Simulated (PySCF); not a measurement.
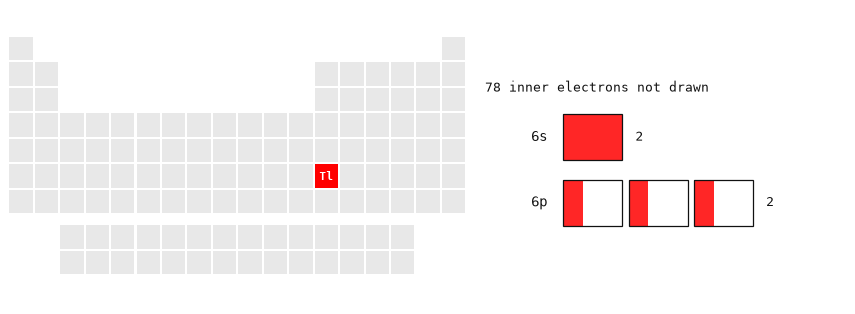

*Left, the place of thallium in the periodic table; right, the outer shells of the nominal configuration: a box for each of the 2l + 1 orbitals, shaded by the share of the shell that is filled, with the electron count at the right.*

# Run report: Tl⁻, atomic calculation

System: Tl⁻, configuration 1s2 2s2 2p6 3s2 3p6 3d10 4s2 4p6 4d10 4f14 5s2 5p6 5d10 6s2 6p2, multiplicity 3.
Method: unrestricted MN15, aug-cc-pVTZ-DK3, spin-free X2C-1e, Gaussian nucleus (PySCF).

## Summary

```tsv
quantity	value
outcome	converged; a filled orbital lies above zero
total energy	−20261.5770 hartree
⟨S²⟩	2.003
⟨L²⟩	2.00
SCF iterations	7
hardware	1 CPU thread, shared host
CPU time	9.3 s (integrals apart)
```

## Notes

The highest filled orbital (6p, 0.470 eV) lies above zero. That is common for anions, where the functional's self-interaction leaves the outer electrons unbound; only the finite basis holds them, so such levels depend on it. Radii and densities are those of the two-component orbitals, without the picture-change correction, so the innermost s shells come out slightly too small (about 1 % for 1s near Z = 40, more for heavier atoms).

## Input file
```python
from pyscf import gto, scf, dft, mp, cc
import basis_set_exchange as bse
mol = gto.M(atom="Tl 0 0 0", charge=-1, spin=2, symmetry="D2h",
            basis=gto.basis.parse(bse.get_basis("aug-cc-pVTZ-DK3", elements=["Tl"], fmt="nwchem")),
            nucmod="G")
mf = dft.UKS(mol, xc="MN15").sfx2c1e()
mf.irrep_nelec = {'Ag': (12, 12), 'B1g': (3, 3), 'B2g': (3, 3), 'B3g': (3, 3), 'Au': (1, 1), 'B1u': (7, 6), 'B2u': (7, 6), 'B3u': (6, 6)}
mf.kernel()
```

The script is an equivalent of what the driver set up; the driver started from orbitals of its own, so the log can be shorter than this script's would be, and it computed the properties (radii, ⟨L²⟩, response) afterwards. It held the occupations shell by shell, which the script's counts by irreducible representation don't always enforce.

## The program's output (extracts)
```
damping factor = 0
level_shift factor = 0
DIIS = <class 'pyscf.scf.diis.CDIIS'>
diis_start_cycle = 1
diis_space = 10
diis_damp = 0
SCF conv_tol = 1e-09
SCF conv_tol_grad = None
number electrons alpha = 42  beta = 40
XC functionals = MN15
    H. S. Yu, X. He, S. L. Li, and D. G. Truhlar.,  Chem. Sci. 7, 5032-5051 (2016)
    H. S. Yu, X. He, S. L. Li, and D. G. Truhlar.,  Chem. Sci. 7, 5032-5051 (2016)
cycle= 1 E= -20261.57582416  delta_E= -0.0249  |g|= 0.0653  |ddm|= 0.618
cycle= 2 E= -20261.576227107  delta_E= -0.000403  |g|= 0.0493  |ddm|= 0.193
cycle= 3 E= -20261.5769992073  delta_E= -0.000772  |g|= 0.00654  |ddm|= 0.0707
cycle= 4 E= -20261.5770220117  delta_E= -2.28e-05  |g|= 0.000803  |ddm|= 0.0151
cycle= 5 E= -20261.5770227918  delta_E= -7.8e-07  |g|= 9.86e-05  |ddm|= 0.00423
cycle= 6 E= -20261.5770228065  delta_E= -1.47e-08  |g|= 1.11e-05  |ddm|= 0.000496
cycle= 7 E= -20261.5770228068  delta_E= -3.46e-10  |g|= 2.56e-06  |ddm|= 0.000131
converged SCF energy = -20261.5770228068  <S^2> = 2.002642  2S+1 = 3.0017608
```

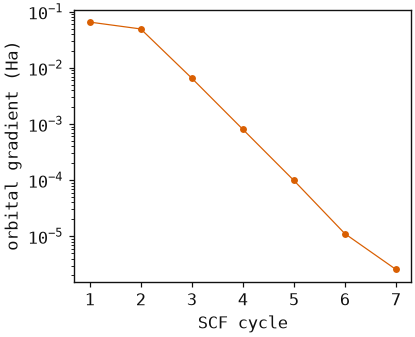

*Convergence: orbital gradient against the SCF cycle.*

The residual falls at every step. It goes from 0.065 to 2.6×10⁻⁶ in 7 steps.

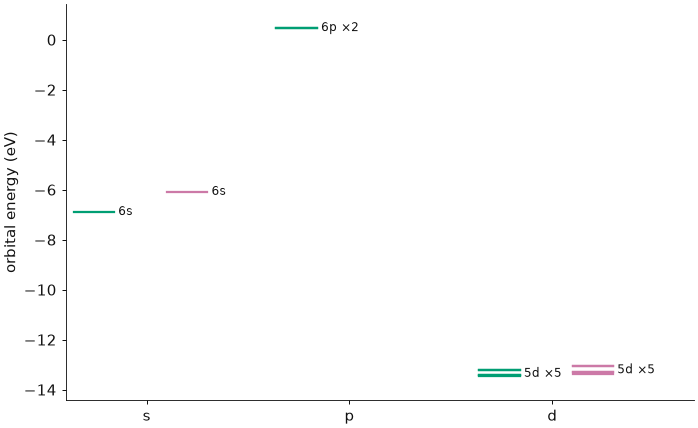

*Orbital energies of the mean field, from the top down to −13.5 eV, by angular momentum, α spin at the left of each column and β at the right; ×n counts the orbitals under one label.*

The highest filled orbital is 6p α at 0.470 eV, the lowest empty one p α at 2.40 eV. A filled level above zero isn't a property of the atom (see the remarks).

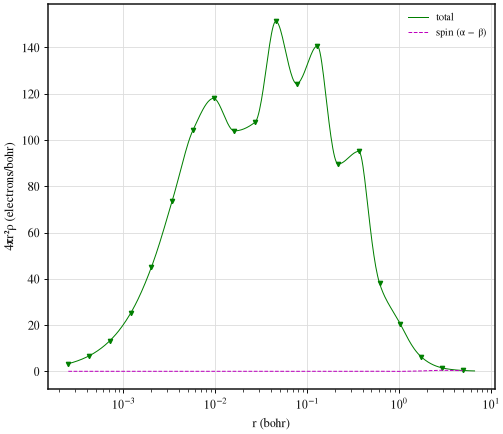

*Spherically averaged radial density 4πr²ρ of the mean field and its spin part; markers are the stored points, which are sparse, and the line is a monotone interpolation between them.*

The largest stored value is 151 electrons/bohr at r = 0.046 bohr. Root-mean-square radii of the shells: 4f 0.510, 5s 0.933, 5p 1.07, 5d 1.51, 6s 2.77, 6p 5.87 bohr. That of 6p is set by the basis, since the level lies above zero.
